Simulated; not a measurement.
# LiBr (001) on Rh(100): work function and capacitance, part 2 of 5

How does LiBr (001) on Rh(100) act as a gate dielectric or work-function layer?

Plane-wave DFT, PBE-D3(BJ), built-in PAW.

So far, work function, upper face (eV): step 2 (the bare metal) 5.07.

## Step 3: Film on the metal, relaxed, 10 atoms, units 1

System of this step: 1 unit of LiBr (001) on Rh(100). The cell holds 10 atoms: 8 Rh, 1 Li and 1 Br. Cell: a = 3.889 Å, b = 3.889 Å, c = 26.346 Å, α = 90.0°, β = 90.0°, γ = 90.0°. Regions: metal, 8 atoms (8 Rh); film, 2 atoms (1 Li and 1 Br). Vacuum lies along c.

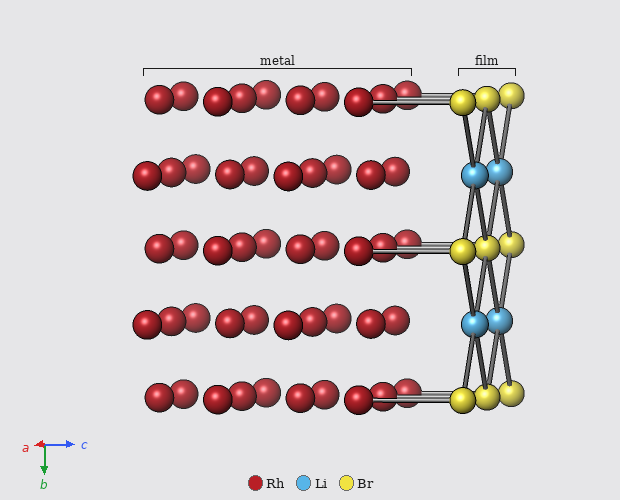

The cell of this step (rhodium red, lithium blue, bromine yellow). 2×2×1 cells are drawn. Some periodic images of atoms are drawn too.

The structure is relaxed first, because levels and dipoles at a surface follow the positions of the outer atoms.

Contents of input.yaml:

```yaml
crystal:
  lattice:
    - [3.8890873, 0.0, 0.0]
    - [0.0, 3.8890873, 0.0]
    - [0.0, 0.0, 26.3463026092]
  atoms:
    - { symbol: Rh, position: [0.0, 0.5, 0.3416039106] }
    - { symbol: Rh, position: [0.5, 0.0, 0.3416039106] }
    - { symbol: Rh, position: [0.0, 0.0, 0.4123956606] }
    - { symbol: Rh, position: [0.5, 0.5, 0.4123956606] }
    - { symbol: Rh, position: [0.0, 0.5, 0.4831874107] }
    - { symbol: Rh, position: [0.5, 0.0, 0.4831874107] }
    - { symbol: Rh, position: [0.0, 0.0, 0.5539791608] }
    - { symbol: Rh, position: [0.5, 0.5, 0.5539791608] }
    - { symbol: Li, position: [0.5, 0.5, 0.6583960894] }
    - { symbol: Br, position: [0.0, 0.0, 0.6583960894] }
kpoints:
  mp_grid: { grid: [10, 10, 1] }
hamiltonian:
  xc: pbe
  dispersion: d3bj
scf:
  occupations: { method: fermi_dirac, width: 0.1 }
  convergence: { dr2_threshold: 1.0e-09 }
efield:
  axis: 3
  dipole_correction: true
  ramp_position: 0.97
  ramp_width: 0.06
relax:
  f_tol: 0.01
  max_steps: 90
  constraints: [{ sites: [0, 1, 2, 3] }]
output:
  write_potential: true
  write_density: true
  volumetric_format: npy
```

The run is started by

```bash
dft run input.yaml --threads 4 --pin off --max-ram 12288MiB --backend cpu --events-out ev --progress --plain --runs-dir out
```

Numbers of over 12 decimals in the logs are rounded to 6 here.

The program printed:

```text
[...]
Crystal: 10 atoms, lattice volume = 398.488 Å³
Basis set: ecut = 420 eV, 7873 PW (Γ), exchange–correlation on 54×54×360 points (8 copies of the dense FFT grid, shifted against one another)
Bands: 88, of which v1, the nominal top of the filled ones, is band 73 counted from 1 (72 counted from 0)
Symmetry: 8 space group operations
[...]
k-points: 21 of 100
[...]
SCF iter   1: F=—  HF=-54213.916882 eV  |F-HF|=—  |Δ(HF+E_count)|=         —  Δρ=1.01e-2  dr2=4.91e0  ethr=1.77e-3  p=0.163 e·Å  D=7.41e-2 V/Å  ΔV_dip=-1.95 eV  dr2_dipole=1.54e0  V_vac-E_F(+/−)=2.88/4.83 eV  ⟨swp⟩=8.7  Hψ=8225  notcnv=0  defer=14
[...]
SCF iter  12: F=-54213.843895 eV  HF=-54213.843895 eV  |F-HF|=9.50e-9  |Δ(HF+E_count)|=   1.77e-8  Δρ=1.47e-7  dr2=2.16e-10  ethr=1.00e-12  p=0.143 e·Å  D=6.51e-2 V/Å  ΔV_dip=-1.72 eV  dr2_dipole=2.26e-11  V_vac-E_F(+/−)=3.35/5.06 eV  ⟨swp⟩=7.5  Hψ=9829  notcnv=0
SCF 1 converged in 12 iterations: F = -54213.843895 eV  dr2 = 2.16e-10
[...]
relax step   1: F+E_penalty+E_count = -54213.84389542 eV  Δ(F+E_penalty+E_count) = +0.000e0 eV  max|allowed force component| = 9.266e-1 eV/Å  Δτ_max = 0.0000 Å  (12 SCF iters, accepted)
[...]
SCF iter  11: F=-54213.973528 eV  HF=-54213.973528 eV  |F-HF|=7.84e-9  |Δ(HF+E_count)|=   2.41e-8  Δρ=2.40e-7  dr2=4.61e-10  ethr=1.00e-12  p=0.116 e·Å  D=5.27e-2 V/Å  ΔV_dip=-1.39 eV  dr2_dipole=3.71e-12  V_vac-E_F(+/−)=3.68/5.07 eV  ⟨swp⟩=9.0  Hψ=11574  notcnv=0
SCF 2 converged in 11 iterations: F = -54213.973528 eV  dr2 = 4.61e-10
relax step   2: F+E_penalty+E_count = -54213.97352797 eV  Δ(F+E_penalty+E_count) = -1.296e-1 eV  max|allowed force component| = 2.577e-1 eV/Å  Δτ_max = 0.1958 Å  (11 SCF iters, accepted)
SCF iter   1: F=—  HF=-54214.017274 eV  |F-HF|=—  |Δ(HF+E_count)|=         —  Δρ=5.17e-3  dr2=4.82e-1  ethr=1.43e-3  p=0.116 e·Å  D=5.27e-2 V/Å  ΔV_dip=-1.39 eV  dr2_dipole=7.28e-2  V_vac-E_F(+/−)=3.70/5.09 eV  ⟨swp⟩=4.6  Hψ=4091  notcnv=0  defer=41
[...]
SCF iter  11: F=-54213.997077 eV  HF=-54213.997077 eV  |F-HF|=4.87e-9  |Δ(HF+E_count)|=   9.42e-9  Δρ=2.27e-7  dr2=7.69e-10  ethr=1.00e-12  p=0.116 e·Å  D=5.28e-2 V/Å  ΔV_dip=-1.39 eV  dr2_dipole=2.68e-11  V_vac-E_F(+/−)=3.68/5.07 eV  ⟨swp⟩=6.7  Hψ=12614  notcnv=0
SCF 3 converged in 11 iterations: F = -54213.997077 eV  dr2 = 7.69e-10
relax step   3: F+E_penalty+E_count = -54213.99707674 eV  Δ(F+E_penalty+E_count) = -2.355e-2 eV  max|allowed force component| = 1.489e-1 eV/Å  Δτ_max = 0.1946 Å  (11 SCF iters, accepted)
[...]
relax step   4: F+E_penalty+E_count = -54214.00227530 eV  Δ(F+E_penalty+E_count) = -5.199e-3 eV  max|allowed force component| = 1.871e-2 eV/Å  Δτ_max = 0.0350 Å  (10 SCF iters, accepted)
SCF iter   1: F=—  HF=-54214.003484 eV  |F-HF|=—  |Δ(HF+E_count)|=         —  Δρ=3.39e-4  dr2=9.03e-4  ethr=1.72e-5  p=0.111 e·Å  D=5.02e-2 V/Å  ΔV_dip=-1.32 eV  dr2_dipole=3.16e-4  V_vac-E_F(+/−)=3.74/5.07 eV  ⟨swp⟩=2.1  Hψ=3223  notcnv=0  defer=38
[...]
SCF iter   8: F=-54214.002408 eV  HF=-54214.002408 eV  |F-HF|=6.09e-9  |Δ(HF+E_count)|=   3.00e-8  Δρ=2.56e-7  dr2=4.31e-10  ethr=1.00e-12  p=0.113 e·Å  D=5.12e-2 V/Å  ΔV_dip=-1.35 eV  dr2_dipole=6.70e-12  V_vac-E_F(+/−)=3.72/5.07 eV  ⟨swp⟩=8.9  Hψ=11619  notcnv=0
SCF 5 converged in 8 iterations: F = -54214.002408 eV  dr2 = 4.31e-10
relax step   5: F+E_penalty+E_count = -54214.00240833 eV  Δ(F+E_penalty+E_count) = -1.330e-4 eV  max|allowed force component| = 3.708e-3 eV/Å  Δτ_max = 0.0099 Å  (8 SCF iters, accepted)
NSCF: frozen V_eff on 21 k-points
[...]
SCF converged after 8 iterations
Free energy (F): -54214.002408 eV
[...]
Internal energy: -54213.504346 eV  (E = F + TS)
E sigma→0 (E₀):  -54213.753377 eV
Entropy (-TS):   -0.498063 eV (-49.806 meV/atom)
Fermi energy:    3.906589 eV
Dipole field:    D = 0.051190 V/Å  (p = 0.112730 e·Å, saw-weighted, corrected)
Work function:   Φ+ = 3.7197 eV   Φ− = 5.0684 eV
[...]
--- Forces (eV/Å), atoms counted from 1 ---
  atom   1  Rh     0.00000000     0.00000000     0.51887066
  atom   2  Rh     0.00000000     0.00000000     0.51887066
  atom   3  Rh    -0.00000000     0.00000000    -0.56866685
  atom   4  Rh     0.00000000     0.00000000    -0.46526968
  atom   5  Rh     0.00000000     0.00000000    -0.00174367
  atom   6  Rh     0.00000000     0.00000000    -0.00174367
  atom   7  Rh     0.00000000     0.00000000    -0.00202744
  atom   8  Rh     0.00000000     0.00000000     0.00342632
  atom   9  Li    -0.00000000     0.00000000    -0.00370801
  atom  10  Br    -0.00000000     0.00000000     0.00198630
  max |Σ_I F_I| component: 5.38e-6 eV/Å
--- Band table (eV; the first three rows and the last of 21) ---
  k-point 0: bands = [... 69 lower, 4.0283, 4.0283, 4.1553, 4.2815, 4.4910, 4.5973, 4.6017, 4.6017, ... 11 higher]
  k-point 1: bands = [... 69 lower, 3.9416, 3.9610, 4.1078, 4.1860, 4.3669, 4.4045, 4.5259, 4.5388, ... 11 higher]
  k-point 2: bands = [... 69 lower, 3.6953, 3.7257, 3.7476, 3.9922, 4.0708, 4.1901, 4.1988, 4.4807, ... 11 higher]
  k-point 20: bands = [... 69 lower, 3.6411, 3.6411, 3.7594, 3.8641, 4.3687, 4.3732, 4.3732, 4.5060, ... 11 higher]
--- Relaxed structure (5 steps of the walk, 5 accepted, 0 SCFs on fresh bases) ---
  F+E_penalty+E_count = -54214.00240833 eV   max|allowed force component| = 3.708e-3 eV/Å
  atoms:
    - { symbol: Rh, position: [0.0, 0.5, 0.3416039106] }
    - { symbol: Rh, position: [0.5, 0.0, 0.3416039106] }
    - { symbol: Rh, position: [0.0, 0.0, 0.4123956606] }
    - { symbol: Rh, position: [0.5, 0.5, 0.4123956606] }
    - { symbol: Rh, position: [0, 0.5, 0.483606] }
    - { symbol: Rh, position: [0.5, 0.0, 0.483606] }
    - { symbol: Rh, position: [0, 0.0, 0.555538] }
    - { symbol: Rh, position: [0.5, 0.5, 0.549004] }
    - { symbol: Li, position: [0.5, 0.5, 0.644922] }
    - { symbol: Br, position: [0, 0.0, 0.654350] }
```

Elapsed: 1.8 min, on 4 threads of Arm Neoverse V1, shared host; peak memory 1.3 GiB.

This run has no spin polarisation, although Rh can carry a moment.

Relaxation path:

```csv
step,energy less that of the first step (eV),largest force component (eV/Å)
1,0.0000,0.9266
2,-0.1296,0.2577
3,-0.1532,0.1489
4,-0.1584,0.0187
5,-0.1585,0.0037
```

The run keeps the 8 symmetry operations that it works with, so distortions that break them were not tested.

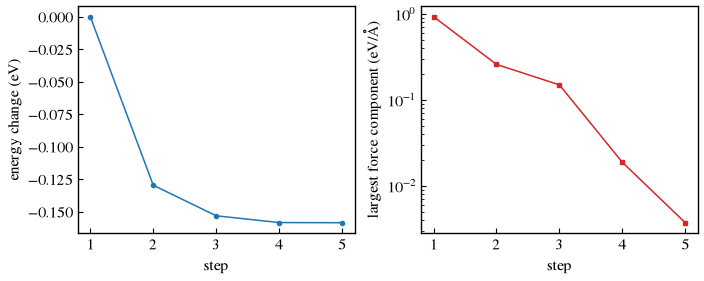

Energy and largest force along the relaxation.

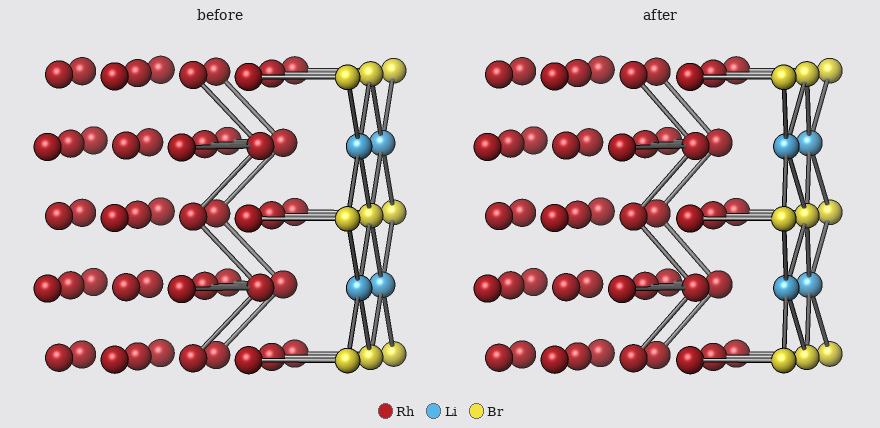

The structure before and after the relaxation, drawn at the same scale.

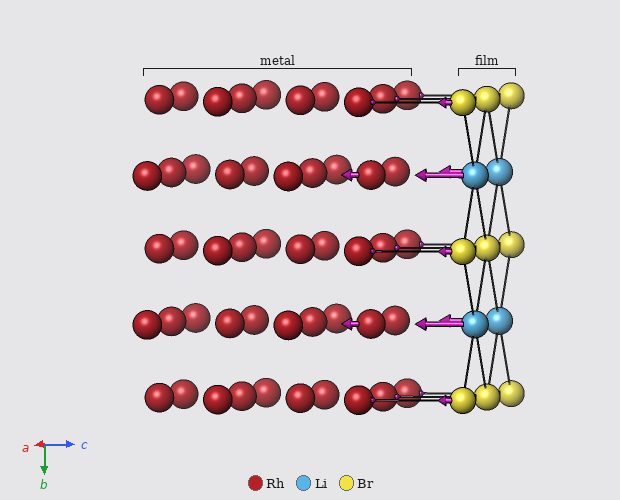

Displacements in the relaxation, exaggerated; the longest in the cell stands for 0.35 Å. 2×2×1 cells are drawn. Some periodic images of atoms are drawn too.

The atoms that moved most (Å):

```csv
atom,dx,dy,dz,length
Li9,0.000,0.000,-0.355,0.355
Rh8,0.000,0.000,-0.131,0.131
Br10,0.000,0.000,-0.107,0.107
Rh7,0.000,0.000,0.041,0.041
Rh5,0.000,0.000,0.011,0.011
Rh6,0.000,0.000,0.011,0.011
```

Numbers from this step:

```
energy at zero smearing        : -54213.7534 eV
work function, upper face      : 3.720 eV
work function, lower face      : 5.068 eV
dipole along the normal        : 0.1127 e·Å
step between the vacuum levels : -1.349 eV
```

Running mean over 1.865 and then 2.75 Å of the planar mean; the ramp of the sawtooth is left out. The electron's electrostatic potential energy less the Fermi level by z:

```csv
z (Å),electron's electrostatic potential energy less the Fermi level (eV)
4,5.07
5,5.05
6,4.83
7,2.33
8,-3.49
9,-9.39
10,-12.3
11,-12.5
12,-12.7
13,-12.9
14,-12.0
15,-8.31
16,-5.51
17,-3.59
18,-1.69
19,1.61
20,3.50
21,3.71
22,3.72
23,3.72
```

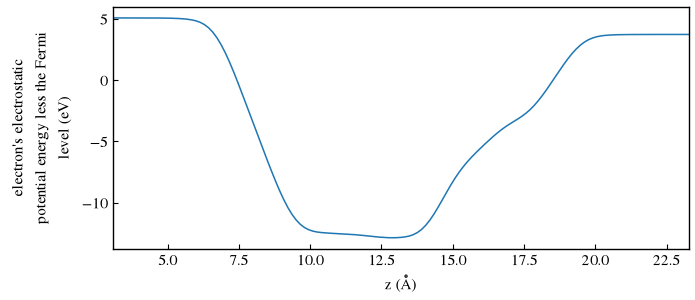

Electron's electrostatic potential energy less the Fermi level, plotted against z.

The relaxation took 5 steps and lowered the energy by 0.16 eV; the largest force on the free atoms ends at 0.0037 eV/Å.

The work function is now 3.72 eV, -1.35 eV from the bare metal.

## Step 4: Atoms held, 10 atoms, units 1, field 0.1 V/Å

A sawtooth potential applies the field, turning back in the middle of the vacuum. With the dipole correction the typed value is the field outside the slab. The induced dipole is small, so the SCF threshold is tight.

Contents of input.yaml:

```yaml
crystal:
  lattice:
    - [3.8890873, 0.0, 0.0]
    - [0.0, 3.8890873, 0.0]
    - [0.0, 0.0, 26.3463026092]
  atoms:
    - { symbol: Rh, position: [0.0, 0.5, 0.3416039106] }
    - { symbol: Rh, position: [0.5, 0.0, 0.3416039106] }
    - { symbol: Rh, position: [0.0, 0.0, 0.4123956606] }
    - { symbol: Rh, position: [0.5, 0.5, 0.4123956606] }
    - { symbol: Rh, position: [0.0, 0.5, 0.4836057366] }
    - { symbol: Rh, position: [0.5, 0.0, 0.4836057366] }
    - { symbol: Rh, position: [0.0, 0.0, 0.5555383035] }
    - { symbol: Rh, position: [0.5, 0.5, 0.5490038092] }
    - { symbol: Li, position: [0.5, 0.5, 0.6449218] }
    - { symbol: Br, position: [0.0, 0.0, 0.6543504189] }
kpoints:
  mp_grid: { grid: [10, 10, 1] }
hamiltonian:
  xc: pbe
  dispersion: d3bj
scf:
  occupations: { method: fermi_dirac, width: 0.1 }
  convergence: { dr2_threshold: 1.0e-10 }
efield:
  axis: 3
  dipole_correction: true
  ramp_position: 0.9542
  ramp_width: 0.0792
  amplitude: 0.1
output:
  write_potential: true
  write_density: true
  volumetric_format: npy
```

The program printed:

```text
[...]
Crystal: 10 atoms, lattice volume = 398.488 Å³
Basis set: ecut = 420 eV, 7873 PW (Γ)
Bands: 88, of which v1, the nominal top of the filled ones, is band 73 counted from 1 (72 counted from 0)
Symmetry: 8 space group operations
[...]
k-points: 21 of 100
[...]
SCF iter   1: F=—  HF=-54217.743276 eV  |F-HF|=—  |Δ(HF+E_count)|=         —  Δρ=5.68e-2  dr2=1.78e1  ethr=3.10e-3  p=0.093 e·Å  D=4.22e-2 V/Å  ΔV_dip=-1.11 eV  dr2_dipole=1.13e0  V_vac-E_F(+/−)=6.44/5.20 eV  ⟨swp⟩=9.9  Hψ=8658  notcnv=0  defer=14
[...]
SCF iter  14: F=-54214.018189 eV  HF=-54214.018189 eV  |F-HF|=2.91e-11  |Δ(HF+E_count)|=   1.60e-9  Δρ=8.01e-8  dr2=3.11e-11  ethr=1.00e-12  p=0.203 e·Å  D=9.20e-2 V/Å  ΔV_dip=-2.42 eV  dr2_dipole=5.62e-13  V_vac-E_F(+/−)=4.35/4.42 eV  ⟨swp⟩=12.9  Hψ=7127  notcnv=0
SCF 1 converged in 14 iterations: F = -54214.018189 eV  dr2 = 3.11e-11
[...]
SCF converged after 14 iterations
Free energy (F): -54214.018189 eV
[...]
Internal energy: -54213.520406 eV  (E = F + TS)
E sigma→0 (E₀):  -54213.769297 eV
Entropy (-TS):   -0.497783 eV (-49.778 meV/atom)
Fermi energy:    3.878265 eV
Dipole field:    D = 0.092032 V/Å  (p = 0.202672 e·Å, saw-weighted, corrected)
Work function:   not extracted (applied field tilts the vacuum); planar V_es + V_field profile in the machine report
[...]
--- Band table (eV; the first three rows and the last of 21) ---
  k-point 0: bands = [... 69 lower, 4.0004, 4.0004, 4.1265, 4.2530, 4.4627, 4.5688, 4.5734, 4.5734, ... 11 higher]
  k-point 1: bands = [... 69 lower, 3.9138, 3.9325, 4.0798, 4.1579, 4.3385, 4.3756, 4.4979, 4.5089, ... 11 higher]
  k-point 2: bands = [... 69 lower, 3.6670, 3.6958, 3.7190, 3.9638, 4.0431, 4.1619, 4.1701, 4.4524, ... 11 higher]
  k-point 20: bands = [... 69 lower, 3.6131, 3.6131, 3.7310, 3.8369, 4.3405, 4.3449, 4.3449, 4.4777, ... 11 higher]
```

It took 38 s on 4 threads; peak memory 1.4 GiB.

The column dr2 measures how far the density is from self-consistency, as an energy; F and HF (Harris–Foulkes) agree once it is small.

This step gave:

```yaml
energy_at_zero_smearing: -54213.7693 eV
dipole_along_the_normal: 0.2027 e·Å
```

The dipole is 0.203 e·Å.

## Step 5: Atoms held, 10 atoms, units 1, field -0.1 V/Å

Changes to input.yaml since step 4:

```diff
@@ -29,3 +29,3 @@
   ramp_width: 0.0792
-  amplitude: 0.1
+  amplitude: -0.1
 output:
```

The program printed:

```text
[...]
Crystal: 10 atoms, lattice volume = 398.488 Å³
Basis set: ecut = 420 eV, 7873 PW (Γ)
Bands: 88, of which v1, the nominal top of the filled ones, is band 73 counted from 1 (72 counted from 0)
Symmetry: 8 space group operations
[...]
k-points: 21 of 100
[...]
SCF iter   1: F=—  HF=-54217.739488 eV  |F-HF|=—  |Δ(HF+E_count)|=         —  Δρ=5.67e-2  dr2=1.84e1  ethr=3.10e-3  p=-0.092 e·Å  D=-4.18e-2 V/Å  ΔV_dip=1.10 eV  dr2_dipole=1.26e0  V_vac-E_F(+/−)=5.19/6.45 eV  ⟨swp⟩=10.0  Hψ=8668  notcnv=0  defer=15
[...]
SCF iter  14: F=-54213.995647 eV  HF=-54213.995647 eV  |F-HF|=1.24e-10  |Δ(HF+E_count)|=   1.56e-9  Δρ=8.98e-8  dr2=3.38e-11  ethr=1.00e-12  p=0.023 e·Å  D=1.03e-2 V/Å  ΔV_dip=-0.27 eV  dr2_dipole=2.24e-12  V_vac-E_F(+/−)=3.02/5.66 eV  ⟨swp⟩=12.6  Hψ=7374  notcnv=0
SCF 1 converged in 14 iterations: F = -54213.995647 eV  dr2 = 3.38e-11
[...]
SCF converged after 14 iterations
Free energy (F): -54213.995647 eV
[...]
Internal energy: -54213.497301 eV  (E = F + TS)
E sigma→0 (E₀):  -54213.746474 eV
Entropy (-TS):   -0.498346 eV (-49.835 meV/atom)
Fermi energy:    3.916955 eV
Dipole field:    D = 0.010315 V/Å  (p = 0.022715 e·Å, saw-weighted, corrected)
Work function:   not extracted (applied field tilts the vacuum); planar V_es + V_field profile in the machine report
[...]
--- Band table (eV; the first three rows and the last of 21) ---
  k-point 0: bands = [... 69 lower, 4.0382, 4.0382, 4.1662, 4.2921, 4.5014, 4.6078, 4.6121, 4.6121, ... 11 higher]
  k-point 1: bands = [... 69 lower, 3.9515, 3.9714, 4.1178, 4.1961, 4.3773, 4.4154, 4.5360, 4.5503, ... 11 higher]
  k-point 2: bands = [... 69 lower, 3.7056, 3.7377, 3.7581, 4.0026, 4.0804, 4.2003, 4.2095, 4.4911, ... 11 higher]
  k-point 20: bands = [... 69 lower, 3.6511, 3.6511, 3.7699, 3.8735, 4.3791, 4.3836, 4.3836, 4.5164, ... 11 higher]
```

Run time: 38 s. Hardware: 4 threads; peak memory 1.4 GiB.

Numbers from this step:

* energy at zero smearing: -54213.7465 eV
* dipole along the normal: 0.02272 e·Å

The dipole is 0.0227 e·Å.

## Step 6: Response with the atoms held, 10 atoms, units 1

This step: plane-wave DFT, PBE-D3(BJ), built-in PAW; a film on a metal in a field, atoms held.

The two fields give this film's response with the atoms held: the electronic part.

Numbers from this step:

```
equivalent conductor thickness p/(ε₀AE) : 10.76 Å
distance between the outer atoms        : 8.240 Å
vacuum-equivalent thickness             : -0.8650 Å
film thickness                          : 2.603 Å
```

Local field over the applied field, running mean. From the potentials at -0.1 and 0.1 V/Å; running mean over 1.865 and then 2.75 Å. The local field over applied field by z:

```csv
z (Å),local field over applied field
5,0.976
6,0.880
7,0.628
8,0.298
9,0.0665
10,-0.00267
11,1.5e-4
12,-7.1e-4
13,-0.00128
14,0.0152
15,0.0609
16,0.115
17,0.210
18,0.415
19,0.695
20,0.905
21,0.983
22,0.997
```

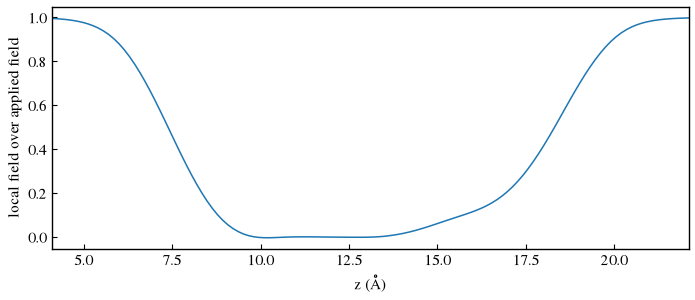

Local field over applied field against z.

The induced electron density oscillates, so the rows of the table below give means over windows of 1 Å about each position, cut where the curve ends. Its maxima inside the range that stand out by 2 % of the span (Å: e/Å³ per V/Å): 7.9: 0.00424, 8.9: 4.1e-4, 9.7: -3.7e-5, 11.1: 2.1e-4, 13.2: 1.3e-4, 14.3: 4.1e-4, 16.2: 4.5e-4, 17.1: 3.2e-4. Its minima: 8.6: -0.00107, 9.2: -6.2e-4, 10.0: -1.9e-4, 11.7: -8.1e-5, 13.9: -2.5e-4, 15.4: -0.00161, 16.8: 1.6e-4, 18.3: -0.00362.

Electrons, planar mean, per unit field. Table of induced electron density by z; means over each step:

```csv
z (Å),induced electron density (e/Å³ per V/Å)
5,7.4e-5
6,4.6e-4
7,0.00214
8,0.00320
9,-3.4e-4
10,-9.3e-5
11,1.1e-4
12,-4.5e-5
13,4.8e-5
14,-1.9e-5
15,-7.2e-4
16,-1.3e-4
17,1.6e-4
18,-0.00263
19,-0.00183
20,-3.4e-4
21,-5.1e-5
22,-9.6e-6
```

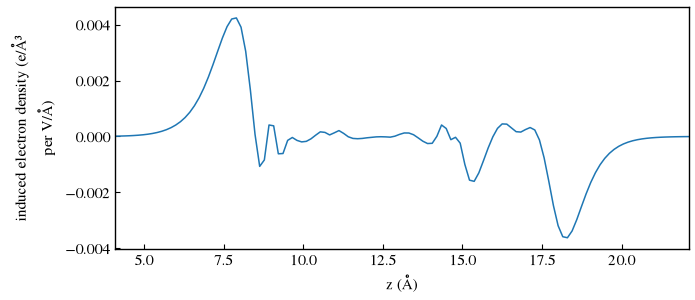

Induced electron density against z.

By hand: between -0.1 and 0.1 V/Å the dipole changes by 0.1800 e·Å, a slope of 0.8998 e·Å²/V. A perfect conductor of thickness t has p = ε₀AEt, so t = 180.95 × 0.8998 / 15.125 = 10.76 Å (e/ε₀ = 180.95 V·Å, A in Å²).

From the metal's top layer to the film's top atom it is 2.6 Å, gap included. Seen from far outside, the potential is that of a bare conductor whose surface lies 0.86 Å over the top atom: the vacuum-equivalent thickness, -0.86 Å.

[end of part 2 of 5]

[Logs are printed without paths, hosts, clocks, repeated set-up lines and the standing remarks that a program may print on its own settings, such as how far it seeks lower states.]

[Hosts, paths, dates, database ids (printed as entryN), source tags and the programs' standing remarks are cut or masked in the printed files.]

[Maps of the electrostatic potential energy from the program leave out the sawtooth potential of an applied field or a dipole correction, so their vacuum need not be flat; planar profiles and work functions include it.]
